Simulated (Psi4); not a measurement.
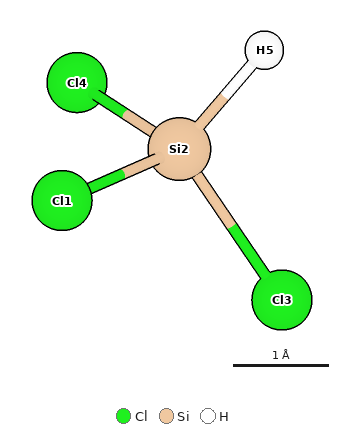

The input geometry (ball-and-stick view, seen at an oblique angle; atoms are numbered from 1 in the order of the input).

## Single-point calculation, with input and output: SiHCl$_{3}$

System: SiHCl$_{3}$, SMILES Cl[SiH](Cl)Cl.
Method: MP2/cc-pVTZ, RHF (Psi4 1.11).

The geometry comes from this level: GFN2-xTB.

### What the program printed
```
Psi4 1.11 release

   => Loading Basis Set <=

    Name: CC-PVTZ
    Role: ORBITAL
    Keyword: BASIS

         ---------------------------------------------------------
                                   SCF
                              RHF Reference
                        1 Threads,   1525 MiB Core
         ---------------------------------------------------------

  ==> Geometry <==

    Molecular point group: c1
    Full point group: C1

    Geometry (in Angstrom), charge = 0, multiplicity = 1:

       Center              X                  Y                   Z               Mass
    ------------   -----------------  -----------------  -----------------  -----------------
         CL           1.381284732309    -0.612684474346     1.156974713892    34.968852682000
         SI          -0.372005267691    -0.057524474346     0.345034713892    27.976926534650
         CL          -0.276665267691     1.871325525654    -0.214185286108    34.968852682000
         CL          -0.765835267691    -1.206194474346    -1.257035286108    34.968852682000
         H           -1.428155267691    -0.222894474346     1.325434713892     1.007825032230

  Running in c1 symmetry.

  Rotational constants: A =      0.08331  B =      0.08323  C =      0.04465 [cm^-1]
  Rotational constants: A =   2497.60899  B =   2495.07634  C =   1338.71119 [MHz]
  Nuclear repulsion =  342.179792716687643

  Charge       = 0
  Multiplicity = 1
  Electrons    = 66
  Nalpha       = 33
  Nbeta        = 33

  ==> Algorithm <==

  SCF Algorithm Type is DF.
  DIIS enabled.
  MOM disabled.
  Fractional occupation disabled.
  Guess Type is SADNO.
  Energy threshold   = 1.00e-08
  Density threshold  = 1.00e-08
  Integral threshold = 1.00e-12

  ==> Primary Basis <==

  Basis Set: CC-PVTZ
    Blend: CC-PVTZ
    Number of shells: 54
    Number of basis functions: 150
    Number of Cartesian functions: 171
    Spherical Harmonics?: true
    Max angular momentum: 3

   => Loading Basis Set <=

    Name: (CC-PVTZ AUX)
    Role: JKFIT
    Keyword: DF_BASIS_SCF

  ==> Integral Setup <==

  DFHelper Memory: AOs need 0.093 GiB; user supplied 1.118 GiB.
  SCF_SUBTYPE=INCORE selected. In-core MEM_DF algorithm will be used.
  Using in-core AOs.

  ==> MemDFJK: Density-Fitted J/K Matrices <==

    J tasked:                   Yes
    K tasked:                   Yes
    wK tasked:                   No
    Memory [MiB]:              1144
    Algorithm:                 Core
    Schwarz Cutoff:           1E-12
    Mask sparsity (%):       0.0000
    Fitting Condition:        1E-10

   => Auxiliary Basis Set <=

  Basis Set: (CC-PVTZ AUX)
    Blend: CC-PVTZ-JKFIT
    Number of shells: 158
    Number of basis functions: 514
    Number of Cartesian functions: 615
    Spherical Harmonics?: true
    Max angular momentum: 4

  Minimum eigenvalue in the overlap matrix is 2.6994354597E-03.
  Reciprocal condition number of the overlap matrix is 5.5616126299E-04.
    Using symmetric orthogonalization.

  ==> Pre-Iterations <==

   -------------------------------------------------------
    Irrep   Nso     Nmo     Nalpha   Nbeta   Ndocc  Nsocc
   -------------------------------------------------------
     A        150     150      33      33      33       0
   -------------------------------------------------------
    Total     150     150      33      33      33       0
   -------------------------------------------------------

  ==> Iterations <==

                           Total Energy        Delta E     RMS |[F,P]|

   @DF-RHF iter   1: -1667.39454147662218   -1.66739e+03   1.18821e-02 DIIS/ADIIS
   @DF-RHF iter   2: -1668.08977368044543   -6.95232e-01   3.64758e-03 DIIS/ADIIS
   @DF-RHF iter   3: -1668.22908745530640   -1.39314e-01   1.29678e-03 DIIS/ADIIS
   @DF-RHF iter   4: -1668.24941934583489   -2.03319e-02   1.35789e-04 DIIS/ADIIS
   @DF-RHF iter   5: -1668.24986858104421   -4.49235e-04   4.11442e-05 DIIS
   @DF-RHF iter   6: -1668.24992001991768   -5.14389e-05   9.14501e-06 DIIS
   @DF-RHF iter   7: -1668.24992289453712   -2.87462e-06   1.95922e-06 DIIS
   @DF-RHF iter   8: -1668.24992302929195   -1.34755e-07   4.88648e-07 DIIS
   @DF-RHF iter   9: -1668.24992303724525   -7.95330e-09   1.06772e-07 DIIS
   @DF-RHF iter  10: -1668.24992303760450   -3.59250e-10   2.72608e-08 DIIS
   @DF-RHF iter  11: -1668.24992303762292   -1.84173e-11   6.96547e-09 DIIS
  Energy and wave function converged.

  ==> Post-Iterations <==

    Orbital Energies [Eh]
    ---------------------

    Doubly Occupied:

       1A   -104.851827     2A   -104.851742     3A   -104.851725
       4A    -68.900504     5A    -10.579350     6A    -10.579277
       7A    -10.579257     8A     -8.045876     9A     -8.045803
      10A     -8.045784    11A     -8.044547    12A     -8.044539
      13A     -8.044474    14A     -8.044466    15A     -8.044455
      16A     -8.044447    17A     -6.238568    18A     -4.345699
      19A     -4.345696    20A     -4.344370    21A     -1.157545
      22A     -1.112584    23A     -1.112531    24A     -0.728225
      25A     -0.589671    26A     -0.582267    27A     -0.582215
      28A     -0.509183    29A     -0.509151    30A     -0.482792
      31A     -0.482736    32A     -0.474787    33A     -0.466543

    Virtual:

      34A      0.146056    35A      0.146136    36A      0.152857
      37A      0.183492    38A      0.236929    39A      0.287962
      40A      0.287971    41A      0.310662    42A      0.338025
      43A      0.338049    44A      0.368803    45A      0.370124
      46A      0.370150    47A      0.468731    48A      0.468744
      49A      0.475807    50A      0.513388    51A      0.518998
      52A      0.521781    53A      0.521826    54A      0.555664
      55A      0.555703    56A      0.603824    57A      0.637206
      58A      0.649497    59A      0.649606    60A      0.745613
      61A      0.745661    62A      0.765508    63A      0.765572
      64A      0.767754    65A      0.853945    66A      0.854078
      67A      0.862603    68A      0.893017    69A      0.939138
      70A      0.950651    71A      0.950868    72A      1.104770
      73A      1.104798    74A      1.136693    75A      1.183713
      76A      1.183753    77A      1.247389    78A      1.277919
      79A      1.277997    80A      1.399121    81A      1.426727
      82A      1.426961    83A      1.504154    84A      1.537841
      85A      1.539073    86A      1.539413    87A      1.549822
      88A      1.550075    89A      1.752518    90A      2.238219
      91A      2.238652    92A      2.240528    93A      2.240641
      94A      2.253667    95A      2.253747    96A      2.291292
      97A      2.291337    98A      2.301427    99A      2.313931
     100A      2.314027   101A      2.318635   102A      2.340486
     103A      2.340590   104A      2.357746   105A      2.387947
     106A      2.388284   107A      2.388303   108A      2.389345
     109A      2.390586   110A      2.390642   111A      2.412906
     112A      2.438026   113A      2.438226   114A      2.502421
     115A      2.502472   116A      2.518546   117A      2.539391
     118A      2.539567   119A      2.557647   120A      2.557751
     121A      2.611099   122A      2.623028   123A      2.625646
     124A      2.625734   125A      2.632368   126A      2.725049
     127A      2.809020   128A      2.880039   129A      2.880399
     130A      2.903110   131A      2.912998   132A      2.913097
     133A      2.983273   134A      3.036290   135A      3.036751
     136A      3.386193   137A      3.663534   138A      3.663683
     139A      3.744092   140A      3.744176   141A      3.933472
     142A      3.933926   143A      4.299112   144A      4.330398
     145A      4.330594   146A      4.644934   147A      5.321574
     148A      5.389488   149A      5.389819   150A      5.613624

    Final Occupation by Irrep:
              A
    DOCC [    33 ]
    NA   [    33 ]
    NB   [    33 ]

  @DF-RHF Final Energy: -1668.24992303762292

   => Energetics <=

    Nuclear Repulsion Energy =            342.1797927166876434
    One-Electron Energy =               -2989.5341612807555975
    Two-Electron Energy =                 979.1044455264450335
    Total Energy =                      -1668.2499230376229207

Computation Completed

Properties will be evaluated at   0.000000,   0.000000,   0.000000 [a0]

Properties computed using the SCF density matrix

 Multipole Moments:

 ------------------------------------------------------------------------------------
     Multipole            Electronic (a.u.)      Nuclear  (a.u.)        Total (a.u.)
 ------------------------------------------------------------------------------------

 L = 1.  Multiply by 2.5417464519 to convert [e a0] to [Debye]
 Dipole X            :          1.4006611           -1.6570964           -0.2564353
 Dipole Y            :          0.2193466           -0.2582222           -0.0388756
 Dipole Z            :         -1.3004050            1.5377478            0.2373428
 Magnitude           :                                                    0.3515708

 ------------------------------------------------------------------------------------

	total time  =          2 seconds =       0.03 minutes

  //>>>>>>>>>>>>>>>>>>>>>>>>>>>>>>>>>>>//
  //               DFMP2               //
  //<<<<<<<<<<<<<<<<<<<<<<<<<<<<<<<<<<<//

   => Loading Basis Set <=

    Name: (CC-PVTZ AUX)
    Role: RIFIT
    Keyword: DF_BASIS_MP2

	 --------------------------------------------------------
	                          DF-MP2
	      2nd-Order Density-Fitted Moller-Plesset Theory
	              RMP2 Wavefunction,   1 Threads

	 --------------------------------------------------------

   => Auxiliary Basis Set <=

  Basis Set: (CC-PVTZ AUX)
    Blend: CC-PVTZ-RI
    Number of shells: 138
    Number of basis functions: 518
    Number of Cartesian functions: 659
    Spherical Harmonics?: true
    Max angular momentum: 4

	 --------------------------------------------------------
	                 NBF =   150, NAUX =   518
	 --------------------------------------------------------
	   CLASS    FOCC     OCC    AOCC    AVIR     VIR    FVIR
	   PAIRS      20      33      13     117     117       0
	 --------------------------------------------------------

	-----------------------------------------------------------
	 ==================> DF-MP2 Energies <====================
	-----------------------------------------------------------
	 Reference Energy          =   -1668.2499230376229207 [Eh]
	 Singles Energy            =      -0.0000000000000000 [Eh]
	 Same-Spin Energy          =      -0.1698964649946764 [Eh]
	 Opposite-Spin Energy      =      -0.5073771217870410 [Eh]
	 Correlation Energy        =      -0.6772735867817175 [Eh]
	 Total Energy              =   -1668.9271966244045871 [Eh]
	-----------------------------------------------------------
	 ================> DF-SCS-MP2 Energies <==================
	-----------------------------------------------------------
	 SCS Same-Spin Scale       =       0.3333333333333333 [-]
	 SCS Opposite-Spin Scale   =       1.2000000000000000 [-]
	 SCS Same-Spin Energy      =      -0.0566321549982255 [Eh]
	 SCS Opposite-Spin Energy  =      -0.6088525461444492 [Eh]
	 SCS Correlation Energy    =      -0.6654847011426747 [Eh]
	 SCS Total Energy          =   -1668.9154077387656798 [Eh]
	-----------------------------------------------------------

	total time  =          1 seconds =       0.02 minutes

    Psi4 run time: 0:00:03.62
```

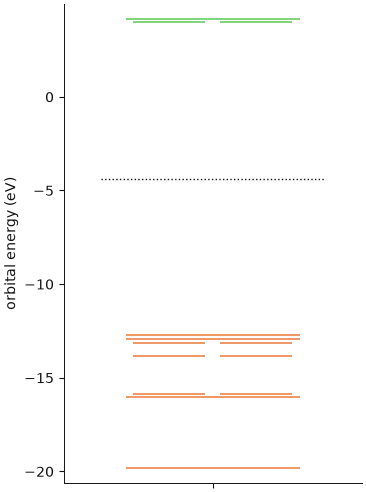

Orbital energies near the frontier (SCF reference); the dotted line parts filled from empty levels, and levels within 0.02 eV of each other stand side by side. Highest filled −12.70 eV, lowest empty 3.97 eV, 16.67 eV apart.

This output came from the following input.

### The input (calc.in)
```
memory 1600 MB

molecule geom {
  0 1
  Cl     1.673560    -0.567090     0.885730
  Si    -0.079730    -0.011930     0.073790
  Cl     0.015610     1.916920    -0.485430
  Cl    -0.473560    -1.160600    -1.528280
  H     -1.135880    -0.177300     1.054190
  symmetry c1
}

set globals {
  basis cc-pVTZ
  reference rhf
  scf_type df
  num_frozen_docc 20
  guess sadno
}

E, wfn = energy('mp2', return_wfn=True)
```

Run as:
```bash
psi4 -n 1 calc.in calc.out
```

### Summary

- outcome: converged
- total energy: −1668.927197 hartree
- SCF energy: −1668.249923 hartree
- MP2 energy: −1668.927197 hartree
- correlation energy: −0.677274 hartree
- basis functions: 150
- HOMO of the SCF reference: −12.70 eV
- LUMO of the SCF reference: 3.97 eV
- hardware: 1 thread of Intel Xeon (Granite Rapids), 16 GiB of memory available, shared host
- wall time: 4.5 s
- peak memory: 0.36 GiB
